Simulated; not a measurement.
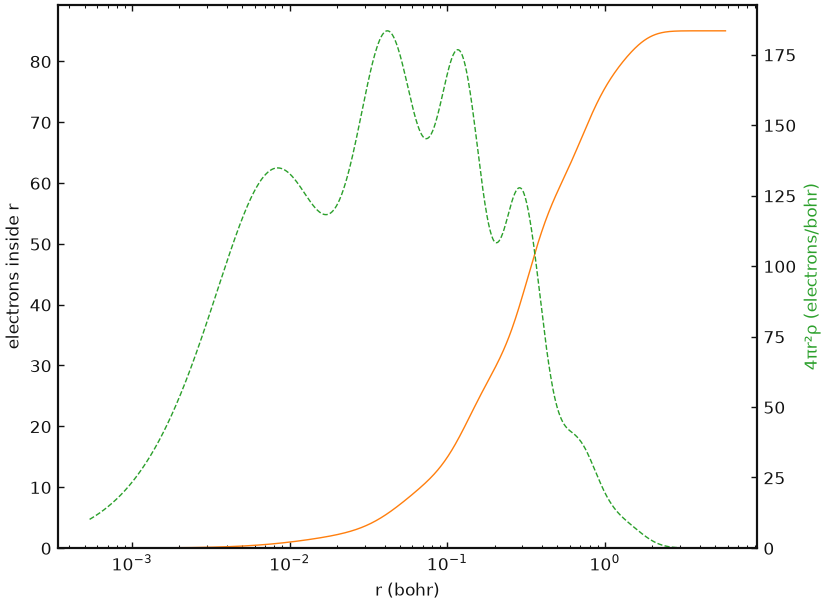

Np⁸⁺ (Z = 93, 85 electrons) in the configuration [Xe] 4f14 5d10 5f1 6s2 6p4 (high spin). The calculation used the in-house radial solver at this level: scalar-relativistic Kohn-Sham, PBEsol, spin-polarised, spherical densities, finite nucleus.

The plot shows the number of electrons inside radius r (solid) and the radial density 4πr²ρ (dashed).

Q: Describe it and give its main numbers.

Answer: The count levels off at 85 electrons. Half of them lie within 0.308 bohr, 90 % within 1.05 bohr and 99 % within 1.98 bohr. The radial density has minima at 0.0169, 0.0737 and 0.205 bohr, where the count stands at 1.8, 10.9 and 30.1; these part the shells that the density resolves.

Timing: the run behind this took 0.35 s of wall time on one thread (processor not recorded).
